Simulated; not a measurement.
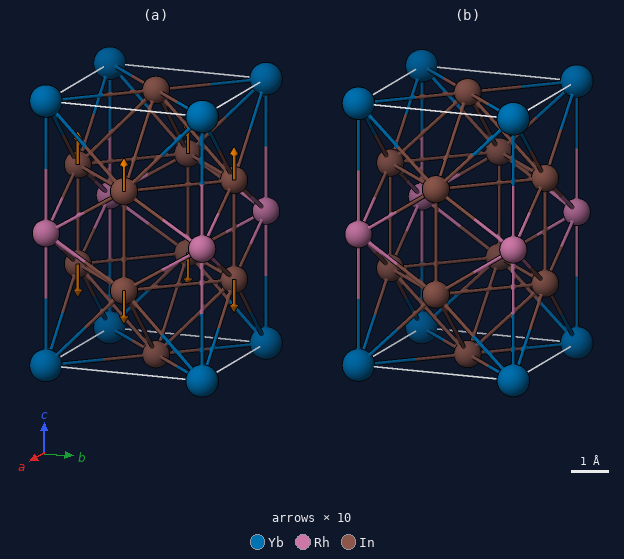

The structure of a crystal of YbIn5Rh (a generated structure, set up in P4/mmm) (coarse preliminary run) before (left) and after (right) a relaxation, at one scale. The orange arrows give the displacements (the part carried along by the change of the cell is left out), 10 times their true length.

Style: ball-and-stick. Shown: the cell of the calculation, slightly off an axis.

Theory: DFT PBEsol, scalar-relativistic, plane waves, PAW. Settings: plane-wave cutoff 420 eV; k-point mesh 4 × 4 × 4; occupations gaussian; smearing width 0.1 eV; no spin polarisation; cell and atoms relaxed; force threshold 0.05 eV/Å; at most 80 steps.

### Summarise the run.

Over 3 accepted moves (4 points after the start) the energy falls by 29.4 meV per atom. Largest force component: 1 eV/Å at the start, 0.018 eV/Å at the end. Pressure: −0.15 GPa at the start and −0.02 GPa at the end. The SCF was repeated once at an unchanged geometry on a basis and grid sized afresh for the cell, which shifted the energy by 0.2 meV per atom at most. The largest moves relative to the cell, 0.097 Å, are those of In atoms. Rh and Yb stay in place. The volume changes by −2.6 %, with a = b 4.615 → 4.577 Å (−0.8 %), c 7.453 → 7.381 Å (−1.0 %). Near-neighbour distances that change, for instance: In–In 2.802 → 2.969 Å, In–In 3.276 → 3.179 Å, In–Yb 3.276 → 3.179 Å, Rh–Yb 3.727 → 3.691 Å. The space group stays P4/mmm (No. 123).

Limits of the set-up: 4f states are treated without a Hubbard U.

Run time: the PBEsol cell relaxation behind this (7 atoms in its input) took 16 s of wall time on 8 threads of Intel Xeon Platinum 8259CL (Skylake/Cascade Lake), with a peak memory of 0.96 GiB. The command was `dft run input.yaml --threads 8 --pin off --max-ram 14336MiB --backend cpu --events-out ev --progress --plain --runs-dir out`. The host was shared, so the time is rough. The program was a development build.
